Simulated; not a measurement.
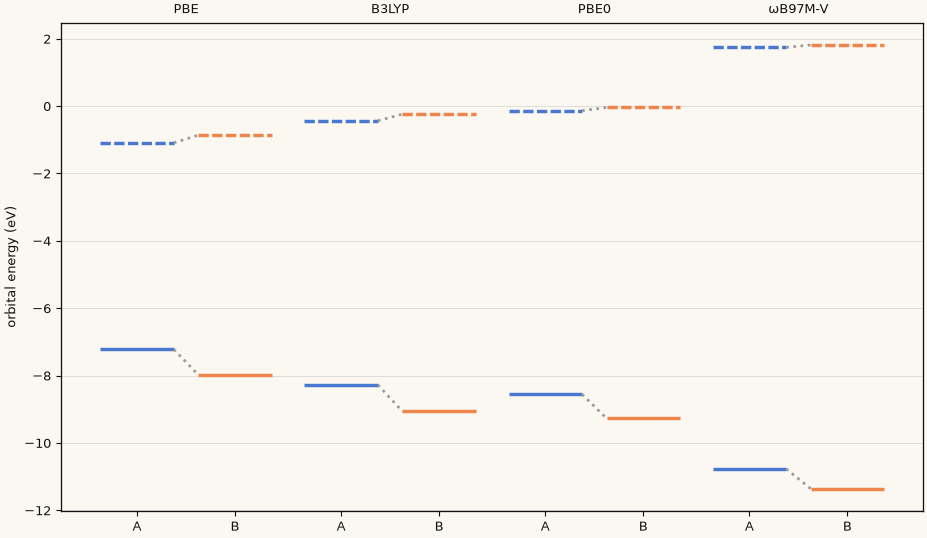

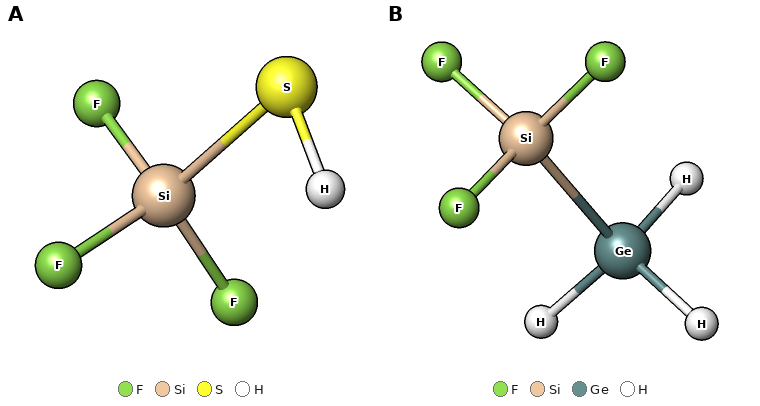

One change: A, SiHSF₃ (SMILES F[Si](F)(F)S), becomes B, GeSiH₃F₃ (SMILES F[Si](F)(F)[GeH3]). SH on Si is replaced by GeH₃. HOMO (solid) and LUMO (dashed) computed in def2-TZVPP at PBE0-D4/def2-TZVP geometries, both minima by their frequencies, gas phase. Empty levels above zero depend strongly on the basis.

Question: What does the change do to HOMO and LUMO?

Answer: PBE: the HOMO falls by 0.75 eV, the LUMO rises by 0.23 eV, and the separation goes from 6.13 to 7.11 eV. B3LYP: the HOMO falls by 0.79 eV, the LUMO rises by 0.20 eV, and the separation goes from 7.84 to 8.82 eV. PBE0: the HOMO falls by 0.72 eV, the LUMO rises by 0.10 eV, and the separation goes from 8.42 to 9.23 eV. ωB97M-V: the HOMO falls by 0.59 eV, the LUMO rises by 0.07 eV, and the separation goes from 12.51 to 13.17 eV.

Question: Do the functionals agree on the effect?

Answer: They agree on the direction for both levels; the HOMO shift lies between −0.79 and −0.59 eV and the LUMO shift between 0.07 and 0.23 eV, while the separations themselves differ by up to 6.4 eV between functionals.
